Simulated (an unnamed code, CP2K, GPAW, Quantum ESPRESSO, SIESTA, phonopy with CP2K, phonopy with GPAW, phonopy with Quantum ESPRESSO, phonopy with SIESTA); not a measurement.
# Cs3SBr (Pm-3m): zone-centre modes from displaced atoms

Wanted: relaxed cell and Γ modes of Cs3SBr (Pm-3m), from more than one program.

Program: the unnamed code. Level of theory: DFT PBE, scalar-relativistic, plane waves, PAW (first level). Results are calculated unless marked as measured.

The structure was built from a prototype and need not be the compound's stable phase.

## 1. Set-up

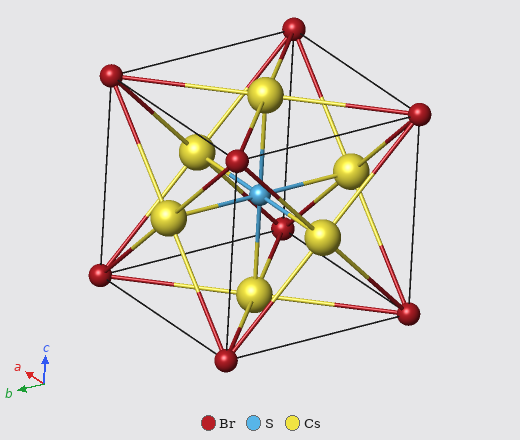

The cell as given, from a free direction (bromine red, sulfur blue, caesium yellow). Some periodic images of atoms are drawn too.

Coordinates:

```cif
data_structure
_symmetry_space_group_name_H-M 'Pm-3m'
_symmetry_Int_Tables_number 221
_cell_length_a 6.6690
_cell_length_b 6.6690
_cell_length_c 6.6690
_cell_angle_alpha 90.000
_cell_angle_beta 90.000
_cell_angle_gamma 90.000
_cell_volume 296.61
loop_
_atom_site_label
_atom_site_type_symbol
_atom_site_symmetry_multiplicity
_atom_site_Wyckoff_symbol
_atom_site_fract_x
_atom_site_fract_y
_atom_site_fract_z
_atom_site_occupancy
Br1 Br 1 a 0.00000 0.00000 0.00000 1
S1 S 1 b 0.50000 0.50000 0.50000 1
Cs1 Cs 3 c 0.50000 0.50000 0.00000 1
```

## 2. A first look

A cheap run with smearing and empty bands tells whether the crystal has a gap, which sets the smearing width and the k meshes later on.

The input, input.yaml:

```yaml
crystal:
  lattice:
    - [6.669, 0.0, 0.0]
    - [0.0, 6.669, 0.0]
    - [0.0, 0.0, 6.669]
  atoms:
    - { symbol: Br, position: [0.0, 0.0, 0.0] }
    - { symbol: S, position: [0.5, 0.5, 0.5] }
    - { symbol: Cs, position: [0.5, 0.5, 0.0] }
    - { symbol: Cs, position: [0.5, 0.0, 0.5] }
    - { symbol: Cs, position: [0.0, 0.5, 0.5] }
kpoints:
  mp_grid: { grid: [4, 4, 4] }
hamiltonian:
  xc: pbe
scf:
  occupations: { method: gaussian, width: 0.1 }
output:
  forces: true
  stress: true
  eigenvalues: true
```

Command:

```bash
dft run input.yaml --threads 2 --pin off --max-ram 5120MiB --backend cpu --events-out ev --progress --plain --runs-dir out
```

Numbers of over 12 decimals in the logs are rounded to 6 here.

The log of the run:

```text
Engine: dft, aarch64-unknown-linux-gnu
Pseudopotentials: kind: paw
Pseudopotential: Br, paw, valence charge 7, recommended cutoff 420 eV (normal), Br.paw
Pseudopotential: S, paw, valence charge 6, recommended cutoff 420 eV (normal), S.paw
Pseudopotential: Cs, paw, valence charge 9, recommended cutoff 420 eV (normal), Cs.paw
Functional definition: PBE
  parameter kappa = 0.804
  parameter beta = 0.066725
  exchange = pbe_x(kappa = kappa, mu = beta*pi^2/3)
  correlation = pbe_c(beta = beta)
Crystal: 5 atoms, lattice volume = 296.608 Å³
Basis set: ecut = 420 eV, 5743 PW (Γ), exchange–correlation on 90×90×90 points (8 copies of the dense FFT grid, shifted against one another)
Bands: 25, of which v1, the nominal top of the filled ones, is band 20 counted from 1 (19 counted from 0)
Symmetry: 48 space group operations
Space group: Pm-3m (ITA 221), of the structure as read, at distance tolerance 6.7e-5 Å
k-points: 10 of 64
[...]
Σ components = -20703.509613   (vs F -20703.509613, Δ=0.00e0)
--- Forces (eV/Å), atoms counted from 1 ---
  atom   1  Br    -0.00000000    -0.00000000     0.00000000
  atom   2  S      0.00000000    -0.00000000    -0.00000000
  atom   3  Cs     0.00000000     0.00000000     0.00000000
  atom   4  Cs    -0.00000000    -0.00000000     0.00000000
  atom   5  Cs     0.00000000     0.00000000     0.00000000
  max |Σ_I F_I| component: 2.12e-29 eV/Å
--- Stress (GPa, compression-positive) ---
       -0.055677      -0.000000       0.000000
       -0.000000      -0.055677      -0.000000
        0.000000      -0.000000      -0.055677
  P = ⅓ Tr σ = -0.0557 GPa (-0.557 kbar)
--- Band table (eV; the first three rows and the last of 10) ---
  k-point 0: bands = [... 16 lower, 0.4474, 2.6196, 2.6196, 2.6196, 3.7150, 5.1752, 5.1752, 5.6386]
  k-point 1: bands = [... 16 lower, 0.4354, 2.1321, 2.5735, 2.5735, 4.1324, 5.3045, 5.4949, 5.7586]
  k-point 2: bands = [... 16 lower, 0.4235, 1.7214, 2.5312, 2.5312, 4.8883, 5.0849, 5.9279, 6.0285]
  k-point 9: bands = [... 16 lower, 0.4161, 1.5357, 1.5357, 1.5357, 5.3259, 5.8930, 5.8930, 5.8930]
[key lines of the parts left out:]
SCF converged after 7 iterations
Free energy (F): -20703.509613 eV
Fermi energy:    3.172319 eV
```

The job ended after 2 s (2 threads of Arm Neoverse V2, shared host; peak memory 0.5 GiB; 3.9 s of CPU time).

Numbers from this step:

| Property | Result |
| --- | --- |
| pressure | -0.05568 GPa |
| gap on the k-mesh | 1.095 eV |
| volume per atom | 59.32 Å³ |

A gap of 1.1 eV opens on this mesh, so the crystal is taken as an insulator; the start stands at -0.056 GPa.

## 3. Relaxing the cell and atoms

Harmonic phonons need atoms free of forces, and the cell at zero pressure is wanted, so the reference level first brings cell and atoms to rest.

input.yaml, the sections that differ from step 2:

```yaml
scf:
  occupations: { method: gaussian, width: 0.02 }
output:
  forces: true
  stress: true
  eigenvalues: true
  write_density: true
  write_potential: true
  elf: true
  volumetric_format: npy
relax:
  adjacent_minimum: "off"
  f_tol: 0.005
  max_steps: 80
  cell: { stress_tol: 0.05 }
# crystal, kpoints, hamiltonian: as in step 2
```

The log of the run:

```text
[...]
Crystal: 5 atoms, lattice volume = 296.608 Å³
Basis set: ecut = 420 eV, 5743 PW (Γ), exchange–correlation on 90×90×90 points (8 copies of the dense FFT grid, shifted against one another)
Bands: 25, of which v1, the nominal top of the filled ones, is band 20 counted from 1 (19 counted from 0)
Symmetry: 48 space group operations
[...]
k-points: 10 of 64
[...]
SCF iter   1: F=—  HF=-20703.523223 eV  |F-HF|=—  |Δ(HF+E_count)|=         —  Δρ=2.21e-3  dr2=4.58e-2  ethr=1.77e-3  ⟨swp⟩=10.9  Hψ=1556  notcnv=0
[...]
SCF iter   7: F=-20703.509613 eV  HF=-20703.509613 eV  |F-HF|=1.94e-8  |Δ(HF+E_count)|=   3.33e-7  Δρ=1.27e-6  dr2=9.81e-9  ethr=2.50e-10  ⟨swp⟩=15.1  Hψ=2132  notcnv=0
SCF 1 converged in 7 iterations: F = -20703.509613 eV  dr2 = 9.81e-9
[...]
relax step   1: F+E_penalty+E_count = -20703.50961265 eV  Δ(F+E_penalty+E_count) = +0.000e0 eV  max|allowed force component| = 1.244e-29 eV/Å  Δτ_max = 0.0000 Å  P = -0.056 GPa  Ω = 296.608 Å³  (7 SCF iters, dr2 threshold 1.00e-7 eV, accepted)
[...]
relax step   2: F+E_penalty+E_count = -20703.50976741 eV  Δ(F+E_penalty+E_count) = -1.548e-4 eV  max|allowed force component| = 2.708e-30 eV/Å  Δτ_max = 0.0000 Å  P = -0.041 GPa  Ω = 296.107 Å³  energy of the carried Pulay correction = +3.770e-6 eV  (6 SCF iters, dr2 threshold 7.75e-9 eV, accepted)
[...]
relax step   3: F+E_penalty+E_count = -20703.50976013 eV  Δ(F+E_penalty+E_count) = +7.277e-6 eV  max|allowed force component| = 2.748e-30 eV/Å  Δτ_max = 0.0000 Å  P = -0.041 GPa  Ω = 296.107 Å³  stress off target by 4.08e-2 GPa  SCF on the basis re-selected at this cell (its energy is not comparable with the rows above)  (5 SCF iters)
basis re-selected at this cell: Δ(F+E_penalty+E_count) = +7.277e-6 eV, ΔP = +0.000 GPa vs the last step (what re-selecting the basis moved, of the pressure what is left beyond the Pulay correction that the steps carried, after the strain that the cell walked since its last selection, with what the two solves' SCF thresholds leave and, on support functions, any second-order correction that the steps lacked; it is no m [...]
SCF converged after 5 iterations
Free energy (F): -20703.509760 eV
[...]
Internal energy: -20703.509760 eV  (E = F + TS)
E sigma→0 (E₀):  -20703.509760 eV
Fermi energy:    3.178519 eV
[...]
--- Stress (GPa, compression-positive) ---
       -0.040838      -0.000000       0.000000
       -0.000000      -0.040838       0.000000
        0.000000       0.000000      -0.040838
  P = ⅓ Tr σ = -0.0408 GPa (-0.408 kbar)
--- Band table (eV; the first three rows and the last of 10) ---
  k-point 0: bands = [... 16 lower, 0.4546, 2.6310, 2.6310, 2.6310, 3.7257, 5.1849, 5.1849, 5.6476, ... 1 higher]
  k-point 1: bands = [... 16 lower, 0.4425, 2.1418, 2.5847, 2.5847, 4.1437, 5.3151, 5.5051, 5.7677, ... 1 higher]
  k-point 2: bands = [... 16 lower, 0.4305, 1.7295, 2.5423, 2.5423, 4.9000, 5.0976, 5.9373, 6.0394, ... 1 higher]
  k-point 9: bands = [... 16 lower, 0.4233, 1.5430, 1.5430, 1.5430, 5.3358, 5.9046, 5.9046, 5.9046, ... 1 higher]
--- Relaxed structure (2 steps of the walk, 2 accepted, 1 SCFs on fresh bases) ---
  F+E_penalty+E_count = -20703.50976013 eV   max|allowed force component| = 2.748e-30 eV/Å   (the final SCF, on the basis selected at the relaxed cell)
  cell:  # Å, volume = 296.1069 Å³
    - [6.665246, 0, 0]
    - [0, 6.665246, 0]
    - [0, 0, 6.665246]
  atoms:
    - { symbol: Br, position: [0, 0, 0] }
    - { symbol: S, position: [0.5, 0.5, 0.5] }
    - { symbol: Cs, position: [0.5, 0.5, 0] }
    - { symbol: Cs, position: [0.5, 0, 0.5] }
    - { symbol: Cs, position: [0, 0.5, 0.5] }
```

It took 7.2 s on 2 threads; peak memory 0.53 GiB; 14 s of CPU time.

Little changed from the start: no atom moved by 0.005 Å and no cell edge by 0.1 %.

Numbers from this step:

- pressure: -0.04084 GPa
- volume per atom: 59.22 Å³

## 4. Tight relaxation

Linear response wants forces and stress near zero, so the relaxation is tightened. Mesh or smearing change with it, which can move the cell a little.

The input, input.yaml:

```yaml
crystal:
  lattice:
    - [6.6652458325, 0.0, 0.0]
    - [0.0, 6.6652458325, 0.0]
    - [0.0, 0.0, 6.6652458325]
  atoms:
    - { symbol: Br, position: [0.0, 0.0, 0.0] }
    - { symbol: S, position: [0.5, 0.5, 0.5] }
    - { symbol: Cs, position: [0.5, 0.5, 0.0] }
    - { symbol: Cs, position: [0.5, 0.0, 0.5] }
    - { symbol: Cs, position: [0.0, 0.5, 0.5] }
kpoints:
  mp_grid: { grid: [4, 4, 4] }
hamiltonian:
  xc: pbe
scf:
  occupations: { method: fixed }
output:
  forces: true
  stress: true
  eigenvalues: true
relax:
  adjacent_minimum: "off"
  f_tol: 0.001
  max_steps: 60
  cell: { stress_tol: 0.01 }
```

The log of the run:

```text
[...]
Crystal: 5 atoms, lattice volume = 296.107 Å³
Basis set: ecut = 420 eV, 5743 PW (Γ), exchange–correlation on 90×90×90 points (8 copies of the dense FFT grid, shifted against one another)
Bands: 25, of which v1, the nominal top of the filled ones, is band 20 counted from 1 (19 counted from 0)
Symmetry: 48 space group operations
[...]
k-points: 10 of 64
[...]
SCF iter   1: F=—  HF=-20703.523320 eV  |F-HF|=—  |Δ(HF+E_count)|=         —  Δρ=2.25e-3  dr2=4.68e-2  ethr=1.77e-3  ⟨swp⟩=5.2  Hψ=1039  notcnv=0  defer=19
[...]
SCF iter   7: F=-20703.509760 eV  HF=-20703.509760 eV  |F-HF|=1.85e-8  |Δ(HF+E_count)|=   3.03e-7  Δρ=1.34e-6  dr2=1.12e-8  ethr=2.50e-10  ⟨swp⟩=14.1  Hψ=1810  notcnv=0
SCF 1 converged in 7 iterations: F = -20703.509760 eV  dr2 = 1.12e-8
[...]
relax step   1: F+E_penalty+E_count = -20703.50976012 eV  Δ(F+E_penalty+E_count) = +0.000e0 eV  max|allowed force component| = 1.068e-29 eV/Å  Δτ_max = 0.0000 Å  P = -0.041 GPa  Ω = 296.107 Å³  (7 SCF iters, dr2 threshold 1.00e-7 eV, accepted)
[...]
relax step   2: F+E_penalty+E_count = -20703.50984381 eV  Δ(F+E_penalty+E_count) = -8.368e-5 eV  max|allowed force component| = 6.791e-30 eV/Å  Δτ_max = 0.0000 Å  P = -0.030 GPa  Ω = 295.741 Å³  energy of the carried Pulay correction = +2.827e-6 eV  (6 SCF iters, dr2 threshold 4.16e-9 eV, accepted)
[...]
relax step   4: F+E_penalty+E_count = -20703.50993783 eV  Δ(F+E_penalty+E_count) = +6.543e-6 eV  max|allowed force component| = 3.361e-29 eV/Å  Δτ_max = 0.0000 Å  P = +0.000 GPa  Ω = 294.739 Å³  stress off target by 3.52e-4 GPa  SCF on the basis re-selected at this cell (its energy is not comparable with the rows above)  (8 SCF iters)
[...]
SCF converged after 8 iterations
Free energy (F): -20703.509938 eV
[...]
Internal energy: -20703.509938 eV  (E = F + TS)
E sigma→0 (E₀):  -20703.509938 eV
Fermi energy:    2.662348 eV
[...]
--- Stress (GPa, compression-positive) ---
        0.000352      -0.000000       0.000000
       -0.000000       0.000352       0.000000
        0.000000       0.000000       0.000352
  P = ⅓ Tr σ = 0.0004 GPa (0.004 kbar)
--- Band table (eV; the first three rows and the last of 10) ---
  k-point 0: bands = [... 16 lower, 0.4742, 2.6623, 2.6623, 2.6623, 3.7548, 5.2113, 5.2113, 5.6722, ... 1 higher]
  k-point 1: bands = [... 16 lower, 0.4619, 2.1684, 2.6157, 2.6157, 4.1746, 5.3439, 5.5329, 5.7929, ... 1 higher]
  k-point 2: bands = [... 16 lower, 0.4497, 1.7519, 2.5728, 2.5728, 4.9320, 5.1322, 5.9630, 6.0691, ... 1 higher]
  k-point 9: bands = [... 16 lower, 0.4428, 1.5633, 1.5633, 1.5633, 5.3629, 5.9367, 5.9367, 5.9367, ... 1 higher]
--- Relaxed structure (3 steps of the walk, 3 accepted, 1 SCFs on fresh bases) ---
[...]
cell:  # Å, volume = 294.7386 Å³
    - [6.654963, 0, 0]
    - [0, 6.654963, 0]
    - [0, 0, 6.654963]
  atoms:
    - { symbol: Br, position: [0, 0, 0] }
    - { symbol: S, position: [0.500000, 0.500000, 0.500000] }
    - { symbol: Cs, position: [0.500000, 0.500000, 0] }
    - { symbol: Cs, position: [0.500000, 0, 0.500000] }
    - { symbol: Cs, position: [0, 0.500000, 0.500000] }
```

Elapsed: 9.1 s, on 2 threads; peak memory 0.52 GiB.

The steps of the relaxation:

```tsv
step	energy less that of the first step (eV)	largest force component (eV/Å)	pressure (GPa)	volume (Å³)
1	0.0000	0.0000	-0.04	296.11
2	-0.0001	0.0000	-0.03	295.74
3	-0.0002	0.0000	0.00	294.74
4*	-0.0002	0.0000	0.00	294.74
```

Relaxation steps marked * repeat the geometry before them on a plane-wave basis chosen anew for their cell, so energy and pressure can jump there.

Forces are held to the 48 operations that the run works with; a distortion that breaks them can't arise in this run.

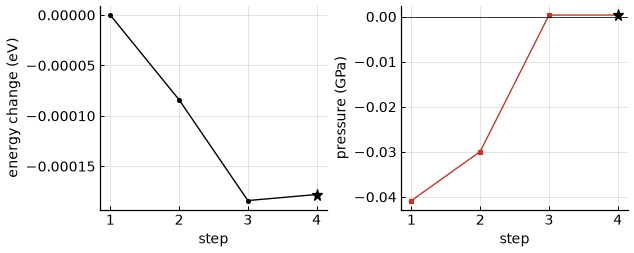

Energy and pressure along the relaxation. Stars mark steps on a basis chosen anew.

```tsv
conventional cell, symmetrised	before	after	change
a (Å)	6.665	6.655	-0.2 %
b (Å)	6.665	6.655	-0.2 %
c (Å)	6.665	6.655	-0.2 %
volume (Å³/atom)	59.22	58.95	-0.5 %
```

The relaxed structure:

```cif
data_structure
_symmetry_space_group_name_H-M 'P 1'
_symmetry_Int_Tables_number 1
_cell_length_a 6.6550
_cell_length_b 6.6550
_cell_length_c 6.6550
_cell_angle_alpha 90.000
_cell_angle_beta 90.000
_cell_angle_gamma 90.000
_cell_volume 294.74
loop_
_atom_site_label
_atom_site_type_symbol
_atom_site_fract_x
_atom_site_fract_y
_atom_site_fract_z
_atom_site_occupancy
Br1 Br 0.00000 0.00000 0.00000 1
S2 S 0.50000 0.50000 0.50000 1
Cs3 Cs 0.50000 0.50000 0.00000 1
Cs4 Cs 0.50000 0.00000 0.50000 1
Cs5 Cs 0.00000 0.50000 0.50000 1
```

Worked out from the results:

* pressure: 3.52e-4 GPa
* gap on the k-mesh: 1.092 eV
* volume per atom: 58.95 Å³

The pressure is down to 3.5e-4 GPa, small enough for phonons.

(Part 1 of 3 ends here.)

[Host names and launcher messages were left out of these logs when they were recorded.]

[Logs are printed without paths, hosts, clocks, repeated set-up lines and the standing remarks that a program may print on its own settings, such as how far it seeks lower states.]

[Hosts, paths, dates, database ids (printed as entryN), source tags and the programs' standing remarks are cut or masked in the printed files.]

[This study's Quantum ESPRESSO runs used version 7.5.]
